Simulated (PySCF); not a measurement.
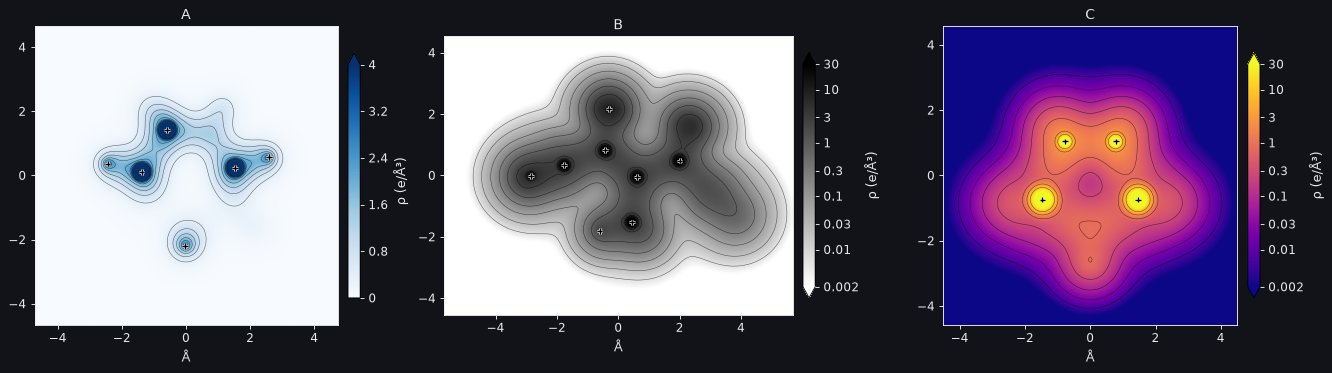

The total electron density of 3 systems, each on a plane through atoms (crosses mark nuclei in the plane).

Computed with PySCF 2.14.0, PBE0/pcSseg-1, SCF density, gas phase, non-relativistic.

System 1: C₆H₄N₂O₂ (SMILES C/C(C(=O)C#N)=C(/O)C#N), the plane of atoms C3, C2 and C7. Geometry: GFN2-xTB.

```xyz
14

C    -0.1341   -1.3513    0.5440
C    -0.0531    0.0443    0.0154
C    -1.2010    0.9461    0.2591
O    -1.1687    2.1536    0.2114
C    -2.4243    0.2363    0.6152
N    -3.3973   -0.2988    0.8905
C     1.0233    0.5120   -0.6623
O     1.0520    1.7170   -1.2909
C     2.1747   -0.3116   -0.8467
N     3.1297   -0.9277   -0.9946
H    -0.3617   -1.3436    1.6098
H     0.8009   -1.8829    0.3854
H    -0.9351   -1.8955    0.0425
H     1.4947    2.4022   -0.7788
```

System 2: C₆H₁₃N (SMILES C1CCCNCC1), the plane of atoms C4, C3 and H13. Geometry: GFN2-xTB, coordinate held.

```yaml
atoms:
  - { symbol: C, position_ang: [0.5499, -1.5519, -0.1271] }
  - { symbol: C, position_ang: [1.4700, -0.3564, 0.1185] }
  - { symbol: C, position_ang: [1.0869, 0.8548, -0.7328] }
  - { symbol: C, position_ang: [0.0245, 1.7532, -0.0879] }
  - { symbol: N, position_ang: [-0.8934, 1.0326, 0.7939] }
  - { symbol: C, position_ang: [-1.5469, -0.0929, 0.1199] }
  - { symbol: C, position_ang: [-0.8357, -1.3961, 0.4924] }
  - { symbol: H, position_ang: [1.0117, -2.4495, 0.2919] }
  - { symbol: H, position_ang: [0.4519, -1.7075, -1.2049] }
  - { symbol: H, position_ang: [2.4909, -0.6526, -0.1349] }
  - { symbol: H, position_ang: [1.4451, -0.0821, 1.1731] }
  - { symbol: H, position_ang: [0.7315, 0.5015, -1.7033] }
  - { symbol: H, position_ang: [1.9705, 1.4684, -0.9210] }
  - { symbol: H, position_ang: [-0.5093, 2.2900, -0.8907] }
  - { symbol: H, position_ang: [0.5165, 2.5022, 0.5411] }
  - { symbol: H, position_ang: [-1.6271, 1.7105, 0.9863] }
  - { symbol: H, position_ang: [-2.5788, -0.1638, 0.4768] }
  - { symbol: H, position_ang: [-1.5783, 0.0337, -0.9710] }
  - { symbol: H, position_ang: [-1.4574, -2.2418, 0.1888] }
  - { symbol: H, position_ang: [-0.7444, -1.4135, 1.5795] }
```

System 3: C₃H₁₀Si₂ (SMILES C1C[SiH2]C[SiH2]1), the plane of atoms C2, C1 and Si5. Geometry: PBE0-D3(BJ)/def2-SVP.

```json
{"atom": "C", "x (Å)": "-1.4380", "y (Å)": "0.1764", "z (Å)": "-0.3467"}
{"atom": "C", "x (Å)": "-0.6354", "y (Å)": "1.2943", "z (Å)": "0.3726"}
{"atom": "Si", "x (Å)": "1.1213", "y (Å)": "0.7026", "z (Å)": "0.8193"}
{"atom": "C", "x (Å)": "1.3671", "y (Å)": "-0.7329", "z (Å)": "-0.3812"}
{"atom": "Si", "x (Å)": "-0.3893", "y (Å)": "-1.4043", "z (Å)": "-0.5473"}
{"atom": "H", "x (Å)": "-2.3687", "y (Å)": "-0.0595", "z (Å)": "0.1928"}
{"atom": "H", "x (Å)": "-1.7535", "y (Å)": "0.5120", "z (Å)": "-1.3481"}
{"atom": "H", "x (Å)": "-0.5456", "y (Å)": "2.1811", "z (Å)": "-0.2753"}
{"atom": "H", "x (Å)": "-1.1552", "y (Å)": "1.6421", "z (Å)": "1.2788"}
{"atom": "H", "x (Å)": "1.1714", "y (Å)": "0.1972", "z (Å)": "2.2282"}
{"atom": "H", "x (Å)": "2.1413", "y (Å)": "1.7895", "z (Å)": "0.6845"}
{"atom": "H", "x (Å)": "1.7060", "y (Å)": "-0.3429", "z (Å)": "-1.3567"}
{"atom": "H", "x (Å)": "2.0984", "y (Å)": "-1.4801", "z (Å)": "-0.0379"}
{"atom": "H", "x (Å)": "-0.6520", "y (Å)": "-2.1034", "z (Å)": "-1.8447"}
{"atom": "H", "x (Å)": "-0.6678", "y (Å)": "-2.3721", "z (Å)": "0.5617"}
```

**Match each panel to its system.**

Panel A is system 2, C₆H₁₃N: the plane holds C and H. C–C (1.53 Å): ρ is about 1.6 e/Å³ halfway. Panel B is system 1, C₆H₄N₂O₂: the plane holds C, O, N and H. C–N (1.15 Å): the density is about 3.6 e/Å³ at the midpoint. Panel C is system 3, C₃H₁₀Si₂: the plane holds C and Si. C–C (1.55 Å): ρ at the midpoint is about 1.5 e/Å³.

Timing: 3 timed runs behind this (PBE0/pcSseg-1 NMR shielding; inputs of 14 to 20 atoms) took 27 to 35 s of wall time each, on one thread of Arm Neoverse N1 or Arm Neoverse V1. The hosts were shared with other jobs.
